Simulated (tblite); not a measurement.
## C2H5BF2SSi: geometry relaxation (part 1 of 2)

The run: geometry relaxation of C2H5BF2SSi, SMILES CC(=S)[SiH2]B(F)F. Method and program: GFN2-xTB geometry optimisation, gas phase (tblite 0.8.0).

It belongs to a series of runs on one base structure; here: H on Si replaced by C(S)CH3.

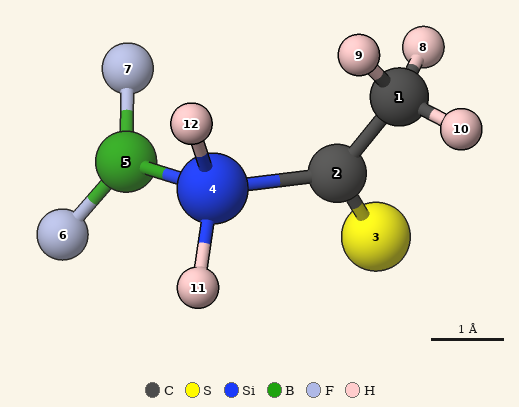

**Figure 1.** The input geometry (ball-and-stick view, seen at a tilt; atoms are numbered from 1 in the order of the input). Bond lengths as drawn: B–F 1.45 Å, B–Si 1.93 Å, C–C 1.51 Å, C–H 1.10 to 1.11 Å, C–S 1.43 Å, C–Si 1.85 Å and H–Si 1.47 to 1.48 Å.

### Input
```
{"job": {"kind": "relax", "xc": "GFN2-xTB", "basis": "xTB"}, "charge": 0, "multiplicity": 1}
C      1.932400     0.195200    -0.433800
C      0.625900    -0.558400    -0.482500
S      0.393800    -1.515400    -1.519600
Si    -0.656900    -0.300200     0.823300
B     -2.249900     0.473400     0.053600
F     -3.511500    -0.232500     0.105300
F     -2.167400     1.752300    -0.632500
H      2.043100     0.810500    -1.351900
H      1.958500     0.880700     0.440700
H      2.774900    -0.507500    -0.346700
H     -0.993400    -1.600000     1.450700
H     -0.148400     0.601100     1.867300
```

The first line tells a small driver script what to run in tblite; the rest is the geometry in Å.

Launched with:
```bash
OMP_NUM_THREADS=1 python <driver script> task.json out
```

### Output
```
step      E/eV     max force
  0    -611.71800   14.473
  1    -612.82718    5.801
  2    -613.33037    3.486
  3    -613.55199    1.685
  4    -613.60040    0.640
  5    -613.62320    0.494
  6    -613.65100    0.342
  7    -613.65447    0.255
  8    -613.66035    0.159
  9    -613.66238    0.211
 10    -613.66493    0.189
 11    -613.66633    0.105
 12    -613.66744    0.097
 13    -613.66816    0.076
 14    -613.66871    0.075
 15    -613.66901    0.045
 16    -613.66914    0.027
 17    -613.66922    0.022
 18    -613.66927    0.019
 19    -613.66931    0.017
 20    -613.66934    0.015
 21    -613.66937    0.016
 22    -613.66940    0.017
 23    -613.66944    0.014
 24    -613.66946    0.012
 25    -613.66948    0.011
 26    -613.66950    0.012
 27    -613.66951    0.011
 28    -613.66953    0.010
 29    -613.66955    0.010
 30    -613.66956    0.011
 31    -613.66957    0.012
 32    -613.66959    0.019
 33    -613.66963    0.029
 34    -613.66970    0.034
 35    -613.66976    0.025
 36    -613.66982    0.020
 37    -613.66986    0.020
 38    -613.66991    0.029
 39    -613.66998    0.035
 40    -613.67006    0.026
 41    -613.67013    0.025
 42    -613.67021    0.031
 43    -613.67034    0.044
 44    -613.67054    0.062
 45    -613.67079    0.053
 46    -613.67100    0.031
 47    -613.67114    0.027
 48    -613.67126    0.044
 49    -613.67143    0.057
 50    -613.67164    0.047
 51    -613.67180    0.042
 52    -613.67202    0.069
 53    -613.67227    0.056
 54    -613.67326    0.066
 55    -613.67358    0.067
 56    -613.67397    0.064
 57    -613.67422    0.052
 58    -613.67460    0.067
 59    -613.67509    0.063
 60    -613.67565    0.065
 61    -613.67593    0.078
 62    -613.67651    0.063
 63    -613.67754    0.062
 64    -613.67803    0.059
 65    -613.67815    0.075
 66    -613.67859    0.051
 67    -613.67904    0.049
 68    -613.68045    0.076
 69    -613.68101    0.228
 70    -613.68195    0.058
 71    -613.68237    0.035
 72    -613.68280    0.099
 73    -613.68306    0.056
 74    -613.68349    0.044
 75    -613.68384    0.053
 76    -613.68411    0.056
 77    -613.68440    0.044
 78    -613.68469    0.037
 79    -613.68486    0.027
 80    -613.68494    0.021
 81    -613.68499    0.023
 82    -613.68503    0.018
 83    -613.68509    0.015
 84    -613.68516    0.018
 85    -613.68523    0.022
 86    -613.68531    0.027
 87    -613.68540    0.033
 88    -613.68551    0.033
 89    -613.68568    0.031
 90    -613.68589    0.032
 91    -613.68612    0.036
 92    -613.68634    0.044
 93    -613.68660    0.045
 94    -613.68706    0.053
 95    -613.68793    0.072
 96    -613.68916    0.134
 97    -613.69032    0.082
 98    -613.69062    0.256
 99    -613.69197    0.065
100    -613.69212    0.076
101    -613.69291    0.072
102    -613.69344    0.089
103    -613.69394    0.054
104    -613.69423    0.048
105    -613.69446    0.041
106    -613.69476    0.061
107    -613.69544    0.081
108    -613.69703    0.121
109    -613.69964    0.226
110    -613.70097    0.332
111    -613.70100    0.321
112    -613.70713    0.274
113    -613.71026    0.116
114    -613.71159    0.093
115    -613.71336    0.119
116    -613.71462    0.134
117    -613.71544    0.154
118    -613.71419    0.243
119    -613.71688    0.131
120    -613.71728    0.053
121    -613.71775    0.049
122    -613.71822    0.087
123    -613.71857    0.085
124    -613.71909    0.075
125    -613.71966    0.092
126    -613.72075    0.075
127    -613.72158    0.095
128    -613.71801    0.302
129    -613.72253    0.057
130    -613.72266    0.050
131    -613.72285    0.023
132    -613.72296    0.023
133    -613.72308    0.021
134    -613.72318    0.024
135    -613.72327    0.021
136    -613.72334    0.015
137    -613.72339    0.014
138    -613.72342    0.009
```

### Trajectory as extended XYZ (Å, eV, eV/Å), 18 of the 139 frames kept, from step=0 to step=138
```
12
Properties=species:S:1:pos:R:3:forces:R:3 step=0 energy=-611.71800
C     1.9324    0.1952   -0.4338    0.2660   1.0550   0.6130
C     0.6259   -0.5584   -0.4825    3.6130   8.7860   8.7850
S     0.3938   -1.5154   -1.5196   -2.5200  -9.7200 -10.4230
Si   -0.6569   -0.3002    0.8233   -1.0580  -0.0030   1.8070
B    -2.2499    0.4734    0.0536   -2.6450   1.2220  -1.5970
F    -3.5115   -0.2325    0.1053    2.8590   2.2410  -0.4140
F    -2.1674    1.7523   -0.6325   -0.8380  -3.1150   1.5730
H     2.0431    0.8105   -1.3519    0.0660  -0.4970   0.5010
H     1.9585    0.8807    0.4407    0.1120  -0.3620  -0.5310
H     2.7749   -0.5075   -0.3467   -0.3120   0.2920  -0.2030
H    -0.9934   -1.6000    1.4507    0.2690   0.1600  -0.1540
H    -0.1484    0.6011    1.8673    0.1880  -0.0590   0.0440
12
Properties=species:S:1:pos:R:3:forces:R:3 step=8 energy=-613.66035
C     1.9388    0.2231   -0.4121    0.0110  -0.0330  -0.0180
C     0.6630   -0.5411   -0.4430    0.0690   0.0620   0.0990
S     0.3636   -1.6174   -1.6305    0.0000  -0.0490  -0.0590
Si   -0.6804   -0.3025    0.8877   -0.1360   0.0670  -0.0490
B    -2.2766    0.4823    0.0217   -0.0520   0.0260  -0.0020
F    -3.4638   -0.0848    0.0426   -0.0790  -0.0200  -0.0170
F    -2.2872    1.6439   -0.5998   -0.0020   0.0660  -0.0500
H     2.0647    0.7913   -1.3324   -0.0180   0.0190  -0.0480
H     1.9897    0.8977    0.4377   -0.0260   0.0010   0.0100
H     2.7716   -0.4765   -0.3636    0.0670  -0.0220   0.0110
H    -0.9633   -1.6163    1.4619    0.0920  -0.0550   0.0640
H    -0.1190    0.5997    1.9037    0.0730  -0.0630   0.0580
12
Properties=species:S:1:pos:R:3:forces:R:3 step=16 energy=-613.66914
C     1.9439    0.2189   -0.4113   -0.0060   0.0100   0.0060
C     0.6649   -0.5404   -0.4353    0.0110   0.0090  -0.0110
S     0.3686   -1.6176   -1.6255   -0.0060  -0.0260  -0.0010
Si   -0.6962   -0.2960    0.8841    0.0080   0.0060  -0.0210
B    -2.2985    0.4936    0.0186   -0.0040  -0.0030  -0.0050
F    -3.4872   -0.0729    0.0282   -0.0120   0.0000   0.0030
F    -2.3016    1.6517   -0.6123    0.0090   0.0080  -0.0010
H     2.0592    0.7856   -1.3357   -0.0040  -0.0020  -0.0020
H     1.9893    0.8974    0.4357    0.0100   0.0140   0.0130
H     2.7857   -0.4727   -0.3630   -0.0200  -0.0060   0.0040
H    -0.9265   -1.6157    1.4752    0.0060  -0.0160  -0.0020
H    -0.1006    0.5676    1.9155    0.0080   0.0060   0.0170
12
Properties=species:S:1:pos:R:3:forces:R:3 step=24 energy=-613.66946
C     1.9422    0.2215   -0.4117   -0.0030  -0.0020   0.0020
C     0.6636   -0.5382   -0.4374    0.0060   0.0050   0.0020
S     0.3710   -1.6249   -1.6203    0.0030  -0.0020   0.0060
Si   -0.6964   -0.2951    0.8827    0.0030  -0.0030  -0.0100
B    -2.2997    0.4933    0.0174   -0.0020   0.0070   0.0090
F    -3.4904   -0.0691    0.0289   -0.0010   0.0020   0.0000
F    -2.2992    1.6524   -0.6120    0.0020   0.0020  -0.0040
H     2.0594    0.7875   -1.3364    0.0030  -0.0080   0.0030
H     1.9907    0.9002    0.4357   -0.0080   0.0010  -0.0030
H     2.7797   -0.4748   -0.3609    0.0020   0.0070  -0.0070
H    -0.9202   -1.6178    1.4701   -0.0030  -0.0120   0.0000
H    -0.0995    0.5644    1.9179   -0.0020   0.0040   0.0030
12
Properties=species:S:1:pos:R:3:forces:R:3 step=32 energy=-613.66959
C     1.9415    0.2232   -0.4123   -0.0070  -0.0060  -0.0030
C     0.6638   -0.5383   -0.4373    0.0080   0.0000   0.0060
S     0.3746   -1.6319   -1.6147    0.0040   0.0030   0.0030
Si   -0.6971   -0.2971    0.8825    0.0040   0.0020  -0.0180
B    -2.2999    0.4962    0.0201    0.0020  -0.0030  -0.0050
F    -3.4919   -0.0638    0.0311   -0.0020   0.0030   0.0050
F    -2.2962    1.6535   -0.6127    0.0020   0.0020   0.0020
H     2.0602    0.7867   -1.3384   -0.0080  -0.0010   0.0050
H     1.9870    0.9035    0.4342    0.0010  -0.0040  -0.0130
H     2.7799   -0.4722   -0.3612   -0.0020   0.0090   0.0070
H    -0.9183   -1.6229    1.4639   -0.0060  -0.0060   0.0040
H    -0.1023    0.5624    1.9187    0.0020   0.0000   0.0080
12
Properties=species:S:1:pos:R:3:forces:R:3 step=41 energy=-613.67013
C     1.9387    0.2308   -0.4169   -0.0180   0.0070  -0.0060
C     0.6737   -0.5507   -0.4316   -0.0070  -0.0080   0.0020
S     0.4005   -1.6663   -1.5917    0.0110  -0.0040  -0.0070
Si   -0.6986   -0.3109    0.8745   -0.0030  -0.0020   0.0070
B    -2.2942    0.5044    0.0196   -0.0050   0.0100   0.0090
F    -3.4986   -0.0273    0.0547    0.0030  -0.0070  -0.0010
F    -2.2776    1.6624   -0.6116    0.0070   0.0010  -0.0090
H     2.0447    0.7812   -1.3521    0.0150   0.0000  -0.0060
H     1.9685    0.9278    0.4164    0.0140  -0.0070   0.0020
H     2.7901   -0.4480   -0.3528   -0.0140   0.0200   0.0030
H    -0.9288   -1.6429    1.4381   -0.0120   0.0010   0.0090
H    -0.1171    0.5390    1.9274    0.0100  -0.0110  -0.0020
12
Properties=species:S:1:pos:R:3:forces:R:3 step=49 energy=-613.67143
C     1.9177    0.2597   -0.4329    0.0010   0.0040   0.0030
C     0.6909   -0.5814   -0.4212   -0.0080  -0.0120  -0.0030
S     0.4945   -1.7578   -1.5361   -0.0170  -0.0040  -0.0010
Si   -0.7078   -0.3530    0.8596    0.0280  -0.0020   0.0500
B    -2.2769    0.5341    0.0291   -0.0040   0.0010  -0.0080
F    -3.5057    0.0672    0.1136    0.0030  -0.0020  -0.0060
F    -2.2209    1.6805   -0.6206    0.0070   0.0000  -0.0090
H     2.0121    0.7688   -1.3924   -0.0060   0.0050  -0.0050
H     1.9170    0.9951    0.3668   -0.0280   0.0020   0.0120
H     2.7963   -0.3781   -0.3317    0.0050   0.0020   0.0060
H    -0.9855   -1.6909    1.3904    0.0030   0.0230  -0.0210
H    -0.1306    0.4550    1.9493    0.0170  -0.0170  -0.0170
12
Properties=species:S:1:pos:R:3:forces:R:3 step=57 energy=-613.67422
C     1.8800    0.2885   -0.4468   -0.0050   0.0060   0.0000
C     0.7012   -0.6192   -0.4128   -0.0170  -0.0120  -0.0110
S     0.5689   -1.8470   -1.4799    0.0040   0.0170   0.0030
Si   -0.7040   -0.3857    0.8591    0.0090  -0.0260   0.0440
B    -2.2426    0.5658    0.0425    0.0050   0.0130  -0.0160
F    -3.4898    0.1567    0.1584    0.0240   0.0050  -0.0010
F    -2.1447    1.6845   -0.6484    0.0010   0.0190  -0.0110
H     1.9668    0.7607   -1.4258   -0.0170  -0.0100  -0.0050
H     1.8147    1.0567    0.3195    0.0100   0.0060  -0.0040
H     2.7927   -0.2898   -0.2983   -0.0120   0.0010   0.0090
H    -1.0582   -1.7252    1.3327    0.0280  -0.0090   0.0080
H    -0.0837    0.3534    1.9738   -0.0280  -0.0110  -0.0170
12
Properties=species:S:1:pos:R:3:forces:R:3 step=65 energy=-613.67815
C     1.7882    0.3516   -0.4846    0.0140  -0.0270   0.0130
C     0.7294   -0.6907   -0.3771    0.0180  -0.0330  -0.0490
S     0.7787   -2.0240   -1.3168    0.0160   0.0440   0.0000
Si   -0.7158   -0.4883    0.8459   -0.0100   0.0000   0.0230
B    -2.1491    0.6447    0.0624   -0.0500  -0.0160   0.0110
F    -3.4266    0.3963    0.2791    0.0260   0.0220  -0.0230
F    -1.9699    1.7132   -0.6904    0.0380  -0.0450   0.0350
H     1.8555    0.7086   -1.5137    0.0300  -0.0030   0.0570
H     1.6014    1.1911    0.1839   -0.0180  -0.0400  -0.0610
H     2.7547   -0.0909   -0.2325   -0.0430   0.0410  -0.0450
H    -1.1623   -1.8405    1.1937    0.0130   0.0560   0.0020
H    -0.0832    0.1282    2.0242   -0.0360   0.0000   0.0370
```

Cost: the GFN2-xTB geometry optimisation behind this (12 atoms in its input) took 0.7 s on one thread of Arm Neoverse V2, with a peak memory of 0.18 GiB. The host was shared with other jobs.
